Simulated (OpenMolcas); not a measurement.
# C6H12S (thiepane), step by step

Aim: a single-point energy (HF/STO-3G), then a single-point energy (CASSCF(2,2)/STO-3G), then the energy (CASPT2(2,2)/STO-3G) of C6H12S (thiepane). 

The results are computed with OpenMolcas 26.06.

## Step 1: The structure to begin with

The species is C6H12S (19 atoms), meant as a singlet with charge 0. As SMILES, `C1CCCSCC1`. The coordinates come from a GFN2-xTB relaxation. This is one conformer, not always the lowest.

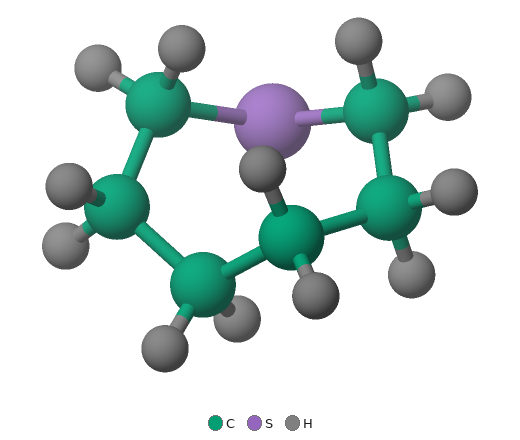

Viewed from a chosen angle; carbon teal, sulfur purple, hydrogen grey.

## Step 2: The energy at HF/STO-3G (RICD fitting) (run 1)

step1.inp

```
>>> EXPORT MOLCAS_PRINT=2

&GATEWAY
 COORD
 19
 angstrom
 C        0.065470      -0.123770      -1.348640
 C       -0.737100      -1.122210      -0.504670
 C       -0.013250      -1.636040       0.740970
 C        0.592740      -0.540590       1.611670
 S       -0.429390       0.962620       1.732560
 C        0.206830       1.859610       0.279600
 C       -0.292420       1.334850      -1.057900
 H        1.136300      -0.281020      -1.202440
 H       -0.145230      -0.306970      -2.404450
 H       -0.995620      -1.989770      -1.114960
 H       -1.673110      -0.653110      -0.196790
 H        0.792140      -2.314640       0.445910
 H       -0.729660      -2.209280       1.333020
 H        1.562570      -0.218240       1.233410
 H        0.722880      -0.895520       2.633710
 H       -0.120630       2.889030       0.423110
 H        1.296210       1.826890       0.335710
 H       -1.377690       1.449170      -1.101440
 H        0.138970       1.968960      -1.838380
 BASIS
 STO-3G
 GROUP
 NoSym
 RICD

&SEWARD

&SCF
 PRORBITALS
 0
```

The run is started by

```sh
export MOLCAS_MEM=1860
pymolcas step1.inp > step1.log
```

Log:

```text
--- Start Module: gateway ---
[...]
--- Stop Module: gateway /rc=_RC_ALL_IS_WELL_ ---
--- Start Module: seward ---
[...]
      Basis functions           51
--- Stop Module: seward /rc=_RC_ALL_IS_WELL_ ---
--- Start Module: scf ---
[...]
       Convergence after   8 Iterations
[...]
::    Total SCF energy                               -624.6142607693
[...]
      Total spin, S                                     0.0000000000
[...]
      Total electronic charge=   64.000000
      Total            charge=   -0.000000
[...]
      Dipole Moment (debye):
      Origin of the operator (angstrom)=   -0.1314    0.2352    0.4358
                   X=  6.3300E-01               Y= -2.8970E-01               Z= -7.5511E-01           Total=  1.0270E+00
      Quadrupole Moment (debye*angstrom):
[...]
--- Stop Module: scf /rc=_RC_ALL_IS_WELL_ ---
[...]
```

It took 2.2 s on 1 thread of Intel Xeon Platinum 8488C (Sapphire Rapids), shared host; peak memory 0.079 GiB.

## Step 3: The energy at CASSCF(2,2)/STO-3G (RICD fitting) (run 2)

step2.input

```
* C6H12S CASSCF
&gateway
coord
19
angstrom
C        0.065470      -0.123770      -1.348640
C       -0.737100      -1.122210      -0.504670
C       -0.013250      -1.636040       0.740970
C        0.592740      -0.540590       1.611670
S       -0.429390       0.962620       1.732560
C        0.206830       1.859610       0.279600
C       -0.292420       1.334850      -1.057900
H        1.136300      -0.281020      -1.202440
H       -0.145230      -0.306970      -2.404450
H       -0.995620      -1.989770      -1.114960
H       -1.673110      -0.653110      -0.196790
H        0.792140      -2.314640       0.445910
H       -0.729660      -2.209280       1.333020
H        1.562570      -0.218240       1.233410
H        0.722880      -0.895520       2.633710
H       -0.120630       2.889030       0.423110
H        1.296210       1.826890       0.335710
H       -1.377690       1.449170      -1.101440
H        0.138970       1.968960      -1.838380
basis=STO-3G
group=NoSym
ricd
&seward
&rasscf
fileorb=$CurrDir/step1.ScfOrb
spin=1
nactel=2 0 0
inactive=31
ras2=2
orblisting=Nothing
```

The run is started by

```sh
export MOLCAS_MEM=1860
pymolcas step2.input > step2.log
```

Log:

```text
--- Start Module: gateway ---
[...]
--- Stop Module: gateway /rc=_RC_ALL_IS_WELL_ ---
--- Start Module: seward ---
[...]
      Basis functions           51
--- Stop Module: seward /rc=_RC_ALL_IS_WELL_ ---
--- Start Module: rasscf ---
[...]
      Number of active orbitals                  2
[...]
      Spin quantum number                      0.0
[...]
      Active orbitals                            2
[...]
      Number of CSFs                             3
[...]
      Number of root(s) required                 1
[...]
      Convergence after 33 iterations
[...]
      printout of CI-coefficients larger than  0.05 for root  1
      energy=    -624.632449
      conf/sym  11     Coeff  Weight
             1  20   0.99208 0.98423
             3  02  -0.12559 0.01577
      Natural orbitals and occupation numbers for root  1
      sym 1:   1.968455   0.031545
      ************************************************************************************************************************
      *                                                    Final results                                                     *
[...]
::    RASSCF root number  1 Total energy:   -624.63244941
[...]
      Total electronic charge=   64.000000
      Total            charge=   -0.000000
[...]
      Dipole Moment (debye):
      Origin of the operator (angstrom)=   -0.1314    0.2352    0.4358
                   X=  6.1001E-01               Y= -2.4309E-01               Z= -7.5297E-01           Total=  9.9908E-01
      Quadrupole Moment (debye*angstrom):
[...]
--- Stop Module: rasscf /rc=_RC_ALL_IS_WELL_ ---
[...]
```

Wall time 3.9 s (1 thread of Intel Xeon Platinum 8488C (Sapphire Rapids), shared host); peak memory 0.08 GiB.

## Step 4: The energy at CASPT2(2,2)/STO-3G (RICD fitting, ipea shift 0.25 Eh, pt2 variant SS) (run 3)

step3.input

```
&GATEWAY
 COORD
 19
 angstrom
 C        0.065470      -0.123770      -1.348640
 C       -0.737100      -1.122210      -0.504670
 C       -0.013250      -1.636040       0.740970
 C        0.592740      -0.540590       1.611670
 S       -0.429390       0.962620       1.732560
 C        0.206830       1.859610       0.279600
 C       -0.292420       1.334850      -1.057900
 H        1.136300      -0.281020      -1.202440
 H       -0.145230      -0.306970      -2.404450
 H       -0.995620      -1.989770      -1.114960
 H       -1.673110      -0.653110      -0.196790
 H        0.792140      -2.314640       0.445910
 H       -0.729660      -2.209280       1.333020
 H        1.562570      -0.218240       1.233410
 H        0.722880      -0.895520       2.633710
 H       -0.120630       2.889030       0.423110
 H        1.296210       1.826890       0.335710
 H       -1.377690       1.449170      -1.101440
 H        0.138970       1.968960      -1.838380
 BASIS=STO-3G
 GROUP=NoSym
 RICD

&SEWARD

&RASSCF
 FILEORB=$CurrDir/step2.RasOrb
 SPIN=1
 NACTEL=2 0 0
 INACTIVE=31
 RAS2=2
 ORBLISTING=Nothing

&CASPT2
 IMAGINARY=0.2
```

The run is started by

```sh
export MOLCAS_MEM=1860
pymolcas step3.input > step3.log
```

Log:

```text
--- Start Module: gateway ---
[...]
--- Stop Module: gateway /rc=_RC_ALL_IS_WELL_ ---
[...]
      Basis functions           51
[...]
--- Start Module: rasscf ---
[...]
      Number of active orbitals                  2
[...]
      Spin quantum number                      0.0
[...]
      Active orbitals                            2
[...]
      Number of CSFs                             3
[...]
      Number of root(s) required                 1
[...]
      Convergence after  4 iterations
[...]
      printout of CI-coefficients larger than  0.05 for root  1
      energy=    -624.632449
      conf/sym  11     Coeff  Weight
             1  20   0.99208 0.98423
             3  02  -0.12559 0.01577
      Natural orbitals and occupation numbers for root  1
      sym 1:   1.968455   0.031545
      ************************************************************************************************************************
      *                                                    Final results                                                     *
[...]
::    RASSCF root number  1 Total energy:   -624.63244941
[...]
      Total electronic charge=   64.000000
      Total            charge=   -0.000000
[...]
      Dipole Moment (debye):
      Origin of the operator (angstrom)=   -0.1314    0.2352    0.4358
                   X=  6.1003E-01               Y= -2.4306E-01               Z= -7.5298E-01           Total=  9.9910E-01
      Quadrupole Moment (debye*angstrom):
[...]
--- Stop Module: rasscf /rc=_RC_ALL_IS_WELL_ ---
--- Start Module: caspt2 ---
[...]
      E2 (Variational):          -0.3135258548
      Total energy:            -624.9459752690
[...]
      Reference weight:           0.89114
[...]
::    CASPT2 Root  1     Total energy:   -624.94597527
[...]
--- Stop Module: caspt2 /rc=_RC_ALL_IS_WELL_ ---
[...]
```

Run time: 2.7 s. Hardware: 1 thread of Intel Xeon Platinum 8488C (Sapphire Rapids), shared host; peak memory 0.08 GiB.

## Step 5: What came out

```
                                                 quantity          value
                           run 1, HF/STO-3G: total energy  -624.61426 Eh
                          run 1, HF/STO-3G: dipole moment         1.03 D
                            run 1, HF/STO-3G: HOMO energy       -6.39 eV
                            run 1, HF/STO-3G: LUMO energy       12.58 eV
                          run 1, HF/STO-3G: HOMO–LUMO gap       18.97 eV
                  run 2, CASSCF(2,2)/STO-3G: total energy  -624.63245 Eh
run 2, CASSCF(2,2)/STO-3G: dipole moment (CASSCF density)         1.00 D
                  run 3, CASPT2(2,2)/STO-3G: total energy  -624.94598 Eh
run 3, CASPT2(2,2)/STO-3G: dipole moment (CASSCF density)         1.00 D
```

What this shows: Mulliken charges (run 1, HF/STO-3G) run from -0.19 on C4 to +0.12 on S5; they depend strongly on the basis.
